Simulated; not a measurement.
Input

```
crystal:
  lattice:
    - [3.785, 0.0, 0.0]
    - [0.0, 3.785, 0.0]
    - [0.0, 0.0, 32.4393634]
  atoms:
    - { symbol: Ti, position: [0.0, 0.0, 0.0613410126] }
    - { symbol: Ti, position: [0.5, 0.5, 0.207983841] }
    - { symbol: Ti, position: [0.0, 0.5, 0.1346624268] }
    - { symbol: Ti, position: [0.5, 0.0, 0.2813052552] }
    - { symbol: O, position: [0.0, 0.0, 0.1223737578] }
    - { symbol: O, position: [0.5, 0.5, 0.2690165862] }
    - { symbol: O, position: [0.0, 0.5, 0.195695172] }
    - { symbol: O, position: [0.5, 0.0, 0.3423380004] }
    - { symbol: O, position: [0.5, 0.0, 0.22027251] }
    - { symbol: O, position: [0.0, 0.5, 0.0736296816] }
    - { symbol: O, position: [0.5, 0.5, 0.1469510958] }
    - { symbol: O, position: [0.0, 0.0, 0.2935939242] }
    - { symbol: Ti, position: [0.0, 0.0, 0.3546266694] }
    - { symbol: Ti, position: [0.5, 0.5, 0.5012694978] }
    - { symbol: Ti, position: [0.0, 0.5, 0.4279480836] }
    - { symbol: Ti, position: [0.5, 0.0, 0.574590912] }
    - { symbol: O, position: [0.0, 0.0, 0.4156594146] }
    - { symbol: O, position: [0.5, 0.5, 0.562302243] }
    - { symbol: O, position: [0.0, 0.5, 0.4889808288] }
    - { symbol: O, position: [0.5, 0.0, 0.0490523436] }
    - { symbol: O, position: [0.5, 0.0, 0.5135581668] }
    - { symbol: O, position: [0.0, 0.5, 0.3669153384] }
    - { symbol: O, position: [0.5, 0.5, 0.4402367526] }
    - { symbol: O, position: [0.0, 0.0, 0.0003082675] }
    - { symbol: Au, position: [0.75, 0.25, 0.6424097521] }
    - { symbol: Au, position: [0.25, 0.75, 0.6424097521] }
    - { symbol: Au, position: [0.75, 0.75, 0.714852604] }
    - { symbol: Au, position: [0.25, 0.25, 0.714852604] }
    - { symbol: Au, position: [0.75, 0.25, 0.787295456] }
    - { symbol: Au, position: [0.25, 0.75, 0.787295456] }
    - { symbol: Au, position: [0.75, 0.75, 0.8597383079] }
    - { symbol: Au, position: [0.25, 0.25, 0.8597383079] }
    - { symbol: Au, position: [0.75, 0.25, 0.9321811599] }
    - { symbol: Au, position: [0.25, 0.75, 0.9321811599] }
scf:
  occupations: { method: gaussian, width: 0.1 }
output:
  forces: true
  stress: true
  write_density: true
  write_potential: true
  elf: true
  volumetric_format: npy
kpoints:
  mp_grid: { grid: [6, 6, 1] }
hamiltonian:
  xc: pbesol
relax:
  f_tol: 0.04
  max_steps: 120
  cell: { fix: [a, b, angles] }
```

Command:

```sh
dft run input.yaml --threads 8 --pin off --max-ram 23552MiB --backend cpu --events-out ev --progress --plain --runs-dir out
```

The fields are those of the run's last geometry, not of the input's.

Computed pressure about 3 GPa in this cell; computed without spin polarisation.

Theory: DFT PBEsol, scalar-relativistic, plane waves, PAW.

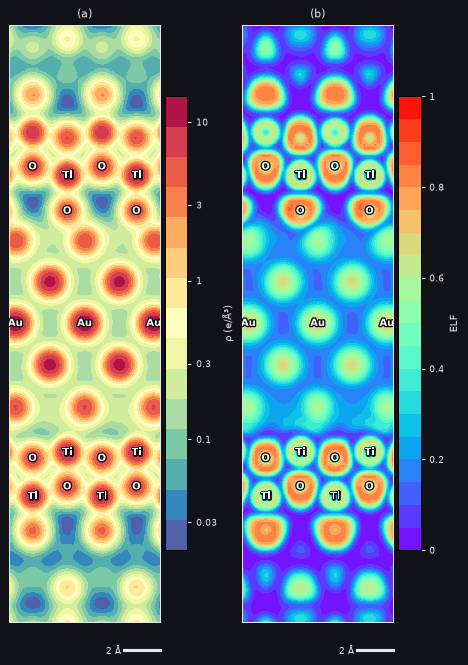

Ti$_{4}$Au$_{5}$O$_{8}$ (interface cell). (a) valence pseudo-density; (b) electron localisation function on the (101̄) plane of the calculation cell.

Core electrons are frozen (PAW), and the valence fields are smoothed inside the atomic spheres.

Interpret the plot.

Answer. Atoms in the plane: Ti, O and Au. Atoms just off the plane (Ti, 0.3 Å away, O, 0.3 Å away and Au, 0.3 Å away) can leave unmarked features too. Ti–O (1.90 Å): the density is about 0.86 e/Å³ at the midpoint; the ELF peaks at about 0.85 in the valence shell of O, 0.6 Å from its nucleus, and is about 0.25 at the midpoint; no shared electron pair shows on this line. Ti–O (1.95 Å): ρ is about 0.71 e/Å³ halfway; the ELF peaks at about 0.85 in the valence shell of O, 0.6 Å from its nucleus, and is about 0.20 at the midpoint; no localised pair shows between them. Ti–O (2.08 Å): the density is about 0.52 e/Å³ at the midpoint; the ELF peaks at about 0.85 in the valence shell of O, 0.6 Å from its nucleus, and is about 0.20 at the midpoint; no shared electron pair shows on this line. Between the atoms the lowest density in this plane is 0.02 e/Å³. The features right at Ti and Au lie inside the PAW spheres, where the map follows smoothed inner orbitals and isn't to be read closely.

Does the calculation make it a metal, or give it a gap?

Answer. It is metallic or semimetallic at this level of theory: no gap opens.

Timing: the PBEsol cell relaxation behind this (34 atoms in its input) took 3.9 min (wall time) on 8 threads of AMD EPYC 9R45 (Zen 5), with a peak memory of 4.7 GiB. The host was shared with other jobs. The program was a development build.
